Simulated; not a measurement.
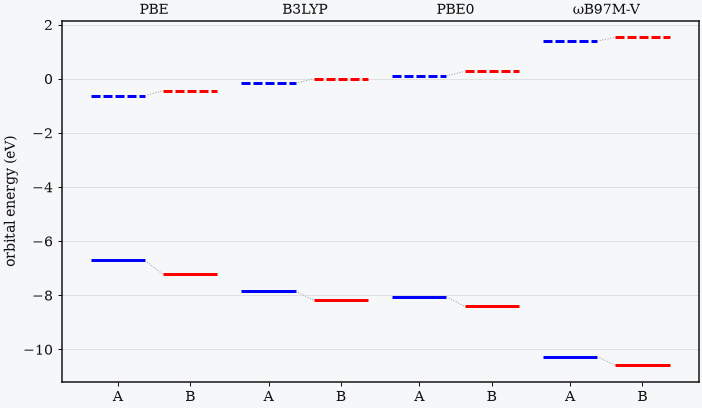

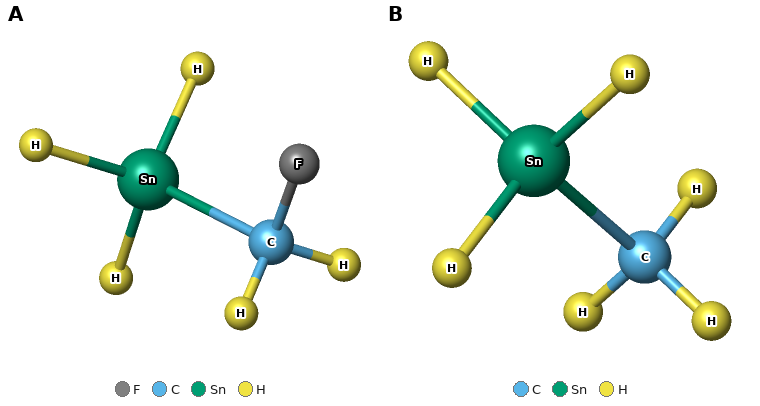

One change: A, CH₅FSn (SMILES F[CH2][SnH3]), becomes B, CH₆Sn (SMILES [CH3][SnH3]). F on C is replaced by H. HOMO (solid) and LUMO (dashed) computed in def2-TZVPP at PBE0-D4/def2-TZVP geometries, both minima by their frequencies, gas phase. Empty levels above zero depend strongly on the basis.

### What does the change do to HOMO and LUMO?

PBE: the HOMO falls by 0.52 eV, the LUMO rises by 0.18 eV, and the separation goes from 6.09 to 6.79 eV. B3LYP: the HOMO falls by 0.34 eV, the LUMO rises by 0.17 eV, and the separation goes from 7.68 to 8.19 eV. PBE0: the HOMO falls by 0.36 eV, the LUMO rises by 0.17 eV, and the separation goes from 8.16 to 8.68 eV. ωB97M-V: the HOMO falls by 0.33 eV, the LUMO rises by 0.13 eV, and the separation goes from 11.66 to 12.12 eV.

### Do the functionals agree on the effect?

They agree on the direction for both levels; the HOMO shift lies between −0.52 and −0.33 eV and the LUMO shift between 0.13 and 0.18 eV, while the separations themselves differ by up to 5.6 eV between functionals.

Note: core potentials past krypton; spin-orbit coupling is left out, and with Sn it can shift these values.
